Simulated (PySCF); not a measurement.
## Electronic structure of C5H8ClFSi in real space

Input

```
{"job": {"kind": "uv", "xc": "B3LYP", "basis": "def2-SVPD", "nstates": 8, "ntriplets": 3}, "charge": 0, "multiplicity": 1}
C     -2.335159     0.699761    -0.565536
C     -1.207783     0.034033    -0.432622
C      0.054426    -0.092705    -1.242003
C      0.737504    -0.721839    -0.003899
Si     1.933848     0.431644     0.926176
Cl     3.589532     0.598722    -0.219544
C     -0.636598    -0.807954     0.676318
F     -0.706072    -0.262485     1.943532
H     -3.092838     0.679385     0.199310
H     -2.536553     1.296697    -1.439050
H      0.471928     0.845453    -1.605751
H     -0.042334    -0.776752    -2.085395
H      1.188198    -1.697447    -0.192240
H      2.296684    -0.160816     2.208242
H      1.339767     1.757104     1.062250
H     -1.062150    -1.813855     0.758802
```

Command:

```sh
OMP_NUM_THREADS=1 python probes_run.py task.json out
```

Geometry: GFN2-xTB.

Computed with PySCF, B3LYP/def2-SVPD, SCF density, gas phase.

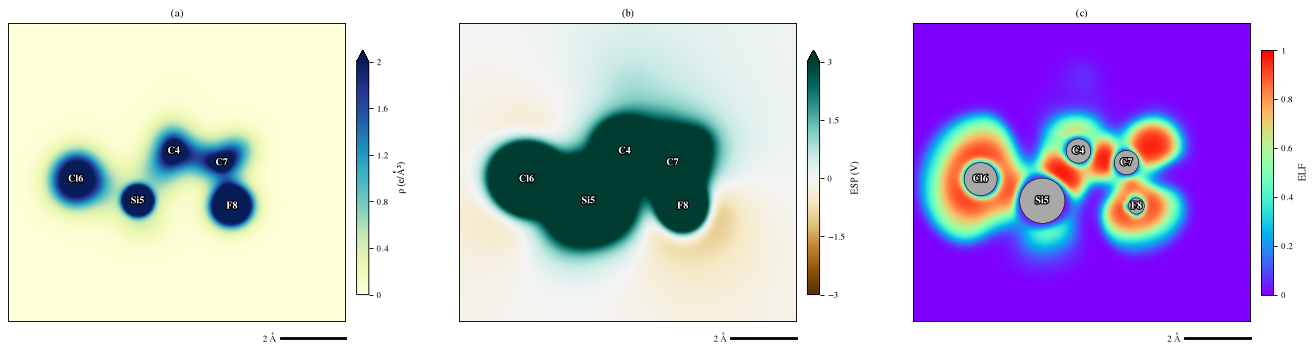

Figure 1. (a) total electron density; (b) molecular electrostatic potential; (c) electron localisation function on the plane of atoms C4, Si5 and Cl6. Grey discs cover the atomic cores in the ELF map.

Question: What does the map show?

Answer: Atoms in the plane: C, Si, Cl and F. C–F (1.38 Å): ρ at the midpoint is about 2.1 e/Å³, with its minimum of 1.6 e/Å³ about 0.5 Å from C; the ELF peaks at about 0.85 between the atoms: a polar covalent bond. C–Si (1.90 Å): the density is about 0.93 e/Å³ at the midpoint; the ELF peaks at about 0.95 between the atoms, as expected for a covalent bond. Si–Cl (2.02 Å): the density is about 0.92 e/Å³ at the midpoint; the ELF peaks at about 0.90 between the atoms, as expected for a shared but strongly polarised pair. The ELF also peaks beside F8 and Cl6, away from the bonds: lone-pair regions. In this plane, outside the dense part of the molecule, the potential is most negative (−1.0 V) near F8.

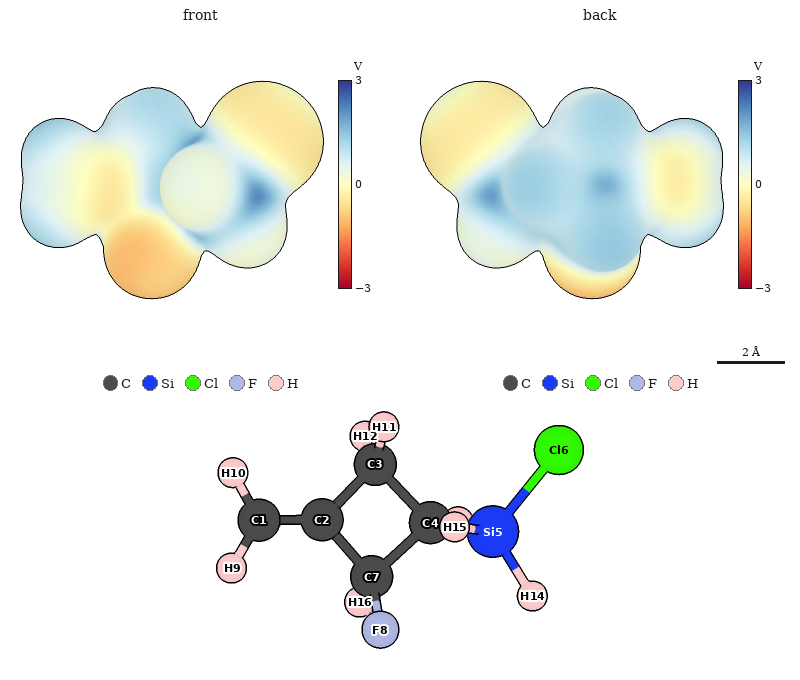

Figure 2. The electrostatic potential painted on the density surface at 0.004 e/bohr³, seen from the front and from behind; the colour scale runs from red (negative) to blue (positive). The bare structure is drawn below in the same view.

Question: Where is the surface potential most negative and most positive?

Answer: The most negative region (about −1.0 V) lies over F8, the most positive (about +1.9 V) over Si5. Cl6 shows a σ-hole: about +0.3 V at the tip opposite its bond, against about −0.4 V on its flanks.

Cost: the TDDFT B3LYP/def2-SVPD run behind this (16 atoms in its input) took 65 s on one thread of Arm Neoverse V2, with a peak memory of 0.9 GiB. The host was shared with other jobs.
